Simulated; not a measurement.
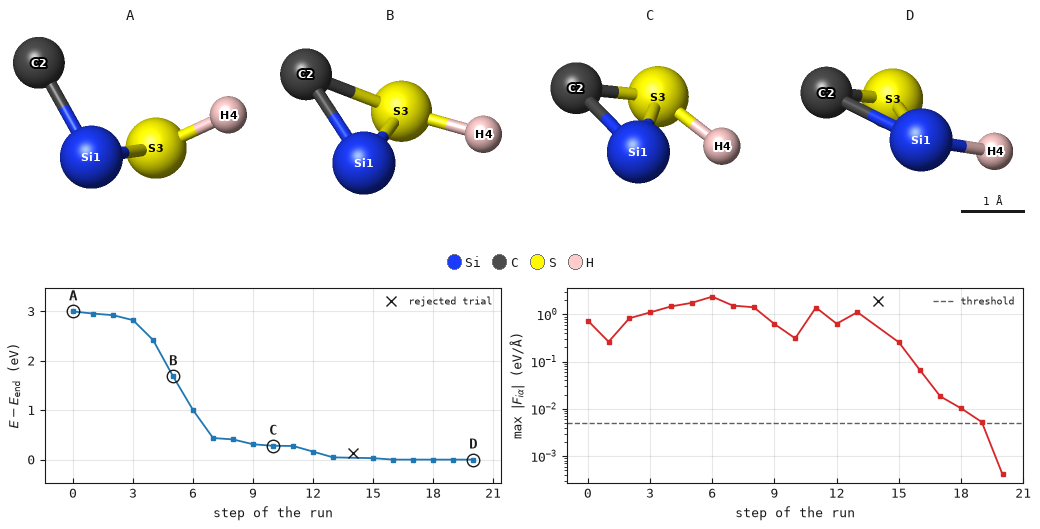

Frames of a relaxation of CHSSi (charge +1), marked on the history of the run. A ball-and-stick model, seen at a tilt.

Level of theory: RKS PBE0-D4/def2-TZVP. (force threshold 0.005 eV/Å; at most 200 steps)

Question: Describe the path.

Answer: The largest move after the best rigid fit is that of S3, 1.07 Å. By element the largest moves are S 1.07 Å, Si 0.87 Å, H 0.85 Å, C 0.77 Å. Near-neighbour distances that change, for instance: C2–S3 2.811 → 1.578 Å, Si1–H4 2.673 → 1.548 Å, S3–H4 1.379 → 2.236 Å, Si1–C2 1.765 → 2.021 Å. New bonds form: C2–S3 (2.81 → 1.58 Å), Si1–H4 (2.67 → 1.55 Å). Bonds break: S3–H4 (1.38 → 2.24 Å). Bond angles that change, for instance: C2–Si1–S3 91.9° → 41.0°. Over 19 accepted moves (20 points after the start) the energy falls by 2.997 eV. Largest force component: 0.74 eV/Å at the start, 0.00041 eV/Å at the end. The line search rejected the trial step at point 14 of the run, counted from 0. From step 0 to 5: S3 moves most (0.66 Å), energy −1.312 eV. From step 5 to 10: H4 moves most (0.45 Å), energy −1.405 eV. From step 10 to 20: H4 moves most (0.46 Å), energy −0.279 eV.

```csv
step,"E − E(0), eV","largest force component, eV/Å",note
0,0.0000,0.7352,
1,-0.0429,0.2636,
2,-0.0753,0.8274,
3,-0.1762,1.1000,
4,-0.5770,1.4710,
5,-1.3122,1.7499,
6,-1.9947,2.3742,
7,-2.5599,1.5303,
8,-2.5883,1.4170,
9,-2.6860,0.6253,
10,-2.7176,0.3113,
11,-2.7202,1.3981,
12,-2.8352,0.6337,
13,-2.9515,1.1133,
14,-2.8631,1.9258,rejected
15,-2.9672,0.2567,
16,-2.9964,0.0675,
17,-2.9967,0.0184,
18,-2.9967,0.0103,
19,-2.9967,0.0053,
20,-2.9967,0.0004,
```

Run time: the PBE0-D4/def2-TZVP run behind this (4 atoms in its input) took 39 s of wall time on 2 threads of Arm Neoverse V1. Command: `dft run in.yaml --threads 2 --pin off --events-out ev --progress --plain --max-ram 4352MiB`. The host was shared, so the time is rough. The program was a development build.
